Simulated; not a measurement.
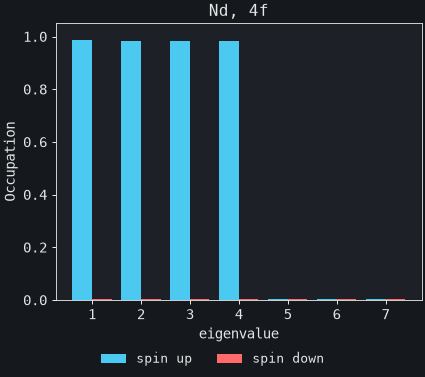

Eigenvalues of the local occupation matrix of the f shell (Löwdin-orthogonalised atomic projectors).

Input of the run:

```
crystal:
  lattice:
    - [4.8674940857, 0.0, 0.0]
    - [0.0, 4.8674940857, 0.0]
    - [0.0, 0.0, 4.8674940857]
  atoms:
    - { symbol: Nd, position: [0.0, 0.0, 0.0], spin: 0.5 }
    - { symbol: Hg, position: [0.0, 0.5, 0.5] }
    - { symbol: Hg, position: [0.5, 0.5, 0.0] }
    - { symbol: Hg, position: [0.5, 0.0, 0.5] }
basis:
  ecutwfc: 420
  ecutrho_ratio: 4
kpoints:
  mp_grid: { grid: [6, 6, 6] }
hamiltonian:
  xc: pbe
  hubbard: { sites: [{ species: Nd, l: f, u_eff: 6.0 }] }
scf:
  occupations: { method: gaussian, width: 0.05 }
  lower_state_search: "off"
output:
  forces: true
  stress: true
  eigenvalues: true
  populations: true
  hubbard: { sites: [{ species: Nd, l: f }] }
magnetization:
  spin_polarized: true
checkpoint:
  read: start.run
  write: ck
  compress: false
  write_wavefunctions: false
  write_every: 100000
```

Run as:
```bash
dft run input.yaml --threads 2 --pin off --max-ram 2662MiB --backend cpu --events-out ev --progress --plain --runs-dir out
```

### How many states of the shell are filled, counting eigenvalues over 0.6?

Counting eigenvalues over 0.6 as filled, Nd has 4 filled f states (f⁴), 4 up and 0 down; the eigenvalues sum to 4.0.

The run may have settled in a state above the lowest, so this need not be the ground state. The structure was built from a prototype or by substitution, so it need not be a known phase. Spin-orbit coupling is left out, which matters for Hg and Nd.

Cost: the PBE+U single point behind this (4 atoms in its input) took 19 s (wall time) on 2 threads of Arm Neoverse V2, with a peak memory of 0.65 GiB. The host was shared with other jobs. The program was a development build.
